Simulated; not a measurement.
# ScSi8: a trial structure relaxed

The task: take a trial cell of ScSi8 to zero force and stress.

Program: an electronic-structure code. Level of theory: DFT PBE, scalar-relativistic, plane waves, PAW. These are calculated values, not measurements.

## 1. The starting structure

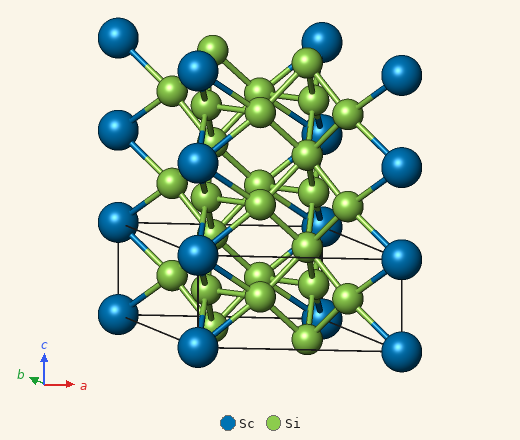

The starting structure, seen slightly off an axis (scandium blue, silicon green). 1×1×3 cells are drawn. Atoms on the faces are drawn again on the opposite ones.

Coordinates:

```cif
data_structure
_symmetry_space_group_name_H-M 'P6/mmm'
_symmetry_Int_Tables_number 191
_cell_length_a 6.6397
_cell_length_b 6.6397
_cell_length_c 3.0259
_cell_angle_alpha 90.000
_cell_angle_beta 90.000
_cell_angle_gamma 120.000
_cell_volume 115.53
loop_
_atom_site_label
_atom_site_type_symbol
_atom_site_symmetry_multiplicity
_atom_site_Wyckoff_symbol
_atom_site_fract_x
_atom_site_fract_y
_atom_site_fract_z
_atom_site_occupancy
Sc1 Sc 1 a 0.00000 0.00000 0.00000 1
Si1 Si 6 m 0.81000 0.19000 0.50000 1
Si2 Si 2 c 0.33333 0.66667 0.00000 1
```

Recipe of the guess: 4-, 6-connected net of one element, guests in its cages (P6/mmm, No. 191). Lengths come from tabulated atomic sizes and are only a guess.

## 2. Probe: one point on a coarse mesh

The input, input.yaml:

```yaml
crystal:
  lattice:
    - [6.63972931, 0.0, 0.0]
    - [-3.31986465, 5.75017425, 0.0]
    - [0.0, 0.0, 3.02594983]
  atoms:
    - { symbol: Sc, position: [0.0, 0.0, 0.0] }
    - { symbol: Si, position: [0.8099998, 0.1900002, 0.5] }
    - { symbol: Si, position: [0.8099998, 0.6199996, 0.5] }
    - { symbol: Si, position: [0.3800004, 0.1900002, 0.5] }
    - { symbol: Si, position: [0.1900002, 0.8099998, 0.5] }
    - { symbol: Si, position: [0.1900002, 0.3800004, 0.5] }
    - { symbol: Si, position: [0.6199996, 0.8099998, 0.5] }
    - { symbol: Si, position: [0.33333333, 0.66666667, 0.0] }
    - { symbol: Si, position: [0.66666667, 0.33333333, 0.0] }
basis:
  ecutwfc: 420
kpoints:
  mp_grid: { grid: [3, 3, 6] }
hamiltonian:
  xc: pbe
scf:
  occupations: { method: gaussian, width: 0.1 }
  lower_state_search: "off"
output:
  forces: true
  stress: true
  eigenvalues: true
```

Command:

```
dft run input.yaml --threads 1 --pin off --max-ram 2560MiB --backend cpu --events-out ev --progress --plain --runs-dir out
```

Standard output (excerpt; [...] marks lines left out):

```text
Warning: RAYON_NUM_THREADS=1 ignored (pool sized by the plan → 1); use --threads N
[...]
Pseudopotentials: kind: paw
Pseudopotential: Sc, paw, valence charge 11, recommended cutoff 420 eV (normal), Sc.paw
Pseudopotential: Si, paw, valence charge 4, recommended cutoff 420 eV (normal), Si.paw
Functional definition: PBE
[...]
Crystal: 9 atoms, lattice volume = 115.530 Å³
Basis set: ecut = 420 eV, 2207 PW (Γ), exchange–correlation on 90×90×48 points (8 copies of the dense FFT grid, shifted against one another)
Bands: 31, of which v1, the nominal top of the filled ones, is band 22 counted from 1 (21 counted from 0)
Symmetry: 24 space group operations
Space group: P6/mmm (ITA 191), of the structure as read, at distance tolerance 4.9e-5 Å
[...]
Entropy (-TS):   -0.008928 eV (-0.992 meV/atom)
Fermi energy:    12.870119 eV
[...]
--- Forces (eV/Å), atoms counted from 1 ---
  atom   1  Sc     0.00000000     0.00000000     0.00000000
  atom   2  Si    -0.08441464     0.04873682    -0.00000000
  atom   3  Si    -0.00000000    -0.09747363    -0.00000000
  atom   4  Si     0.08441464     0.04873682    -0.00000000
  atom   5  Si     0.08441464    -0.04873682     0.00000000
  atom   6  Si     0.00000000     0.09747363     0.00000000
  atom   7  Si    -0.08441464    -0.04873682     0.00000000
  atom   8  Si    -0.00000000     0.00000000     0.00000000
[...]
--- Stress (GPa, compression-positive) ---
       55.347152       0.000000       0.000000
        0.000000      55.347152       0.000000
        0.000000       0.000000      52.864749
  P = ⅓ Tr σ = 54.5197 GPa (545.197 kbar)
--- Band table (eV; the first three rows and the last of 12) ---
[...]
```

Wall time 2.6 s (1 thread of Intel Xeon, shared host); peak memory 0.39 GiB.

From the probe: pressure 54.5 GPa, largest force 0.10 eV/Å, gap on this mesh none (metal). A guess like this is first relaxed loosely on the coarse mesh.

(Continued in part 2 of 3.)
